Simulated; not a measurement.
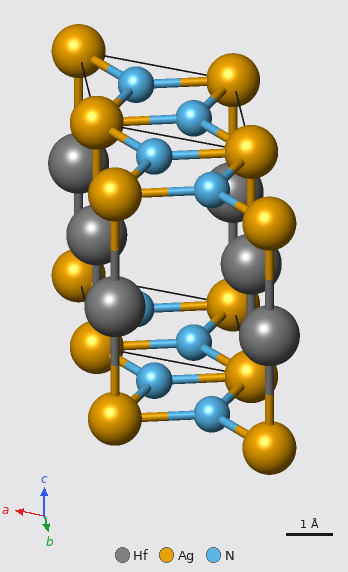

Solid HfAgN2 (a generated structure, set up in P6/mmm), before the relaxation. Style: ball-and-stick. Shown: the cell of the calculation, repeated 1 × 2 × 1 with one cell outlined, from a free direction.

Computed with DFT PBE, scalar-relativistic, plane waves, PAW.

Input file:
```yaml
crystal:
  lattice:
    - [3.7364097657, 0.0, 0.0]
    - [-1.8682048829, 3.2358257761, 0.0]
    - [0.0, 0.0, 5.4895590853]
  atoms:
    - { symbol: Hf, position: [0.0, 0.0, 0.5] }
    - { symbol: Ag, position: [0.0, 0.0, 0.0] }
    - { symbol: "N", position: [0.3333333333, 0.6666666667, 0.0] }
    - { symbol: "N", position: [0.6666666667, 0.3333333333, 0.0] }
basis:
  ecutwfc: 420
kpoints:
  mp_grid: { grid: [12, 12, 8] }
hamiltonian:
  xc: pbe
scf:
  occupations: { method: gaussian, width: 0.1 }
output:
  forces: true
  stress: true
  eigenvalues: true
relax:
  adjacent_minimum: "off"
  f_tol: 0.01
  max_steps: 80
  cell: { stress_tol: 0.05 }
```

Launched with:
```bash
dft run input.yaml --threads 1 --pin off --max-ram 2048MiB --backend cpu --events-out ev --progress --plain --runs-dir out
```

Question: What does the optimiser find from here?

Answer: No atom moves by more than 0.005 Å relative to the cell. Cell: a = b 3.736 → 3.728 Å (−0.2 %), c 5.490 → 5.520 Å (+0.6 %). Volume +0.1 %. Near-neighbour distances that change, for instance: Hf1–Ag2 2.745 → 2.760 Å, Ag2–N3 2.157 → 2.153 Å. The space group stays P6/mmm (No. 191). The energy falls by 0.2 meV per atom in 3 accepted moves (4 points after the start). All forces vanish by symmetry, so only the cell relaxes. The pressure goes from −0.06 to 0.00 GPa. At 1 point the geometry stayed and the basis and grid were re-selected for the new cell (energy shift of 0.1 meV per atom at most each time). The run took 46 s on 1 thread of Arm Neoverse V2, on a shared host, peak memory 0.47 GiB.

The structure at the end:

```
Hf Ag N
1.0
     3.72838    0.00000    0.00000
    -1.86419    3.22887    0.00000
     0.00000    0.00000    5.52031
Hf Ag N
1 1 2
Direct
  0.00000 0.00000 0.50000
  0.00000 0.00000 0.00000
  0.33333 0.66667 0.00000
  0.66667 0.33333 0.00000
```
